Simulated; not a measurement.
# Structure: 1T-TiSe₂ 5 layers

1T-TiSe₂ 5 layers; a = 3.480 Å in the plane. The picture shows the structure after relaxing cell and atoms with PBE with D3(BJ) dispersion.

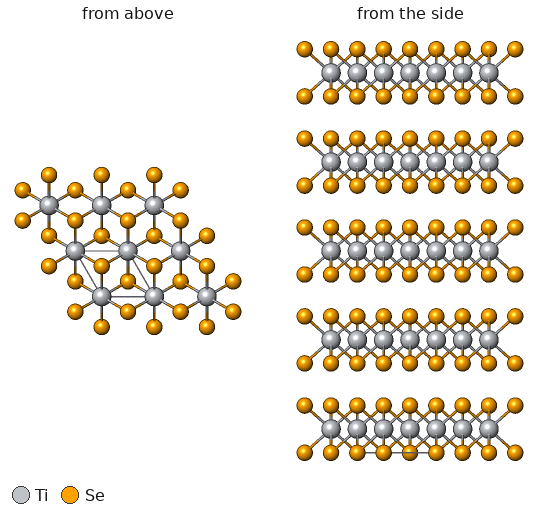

Five layers lie on one another. The gap between them, from the highest nuclei of one to the lowest of the next, measures 2.77 or 2.79 Å, and no bonds cross it. The closest atoms on its two sides are 3.44 Å apart. Around each Ti lie six Se, at the corners of an octahedron, 2.54–2.55 Å away. Seen from above, the upper and lower neighbours of Ti show at different places, turned by about 60°, which tells the octahedron from a prism.

Run time: 5.7 min on 8 threads of Arm Neoverse V2, shared host (cell relaxation, PBE-D3(BJ), TiSe2, 15 atoms, k-mesh 12×12×1, cutoff 420 eV).
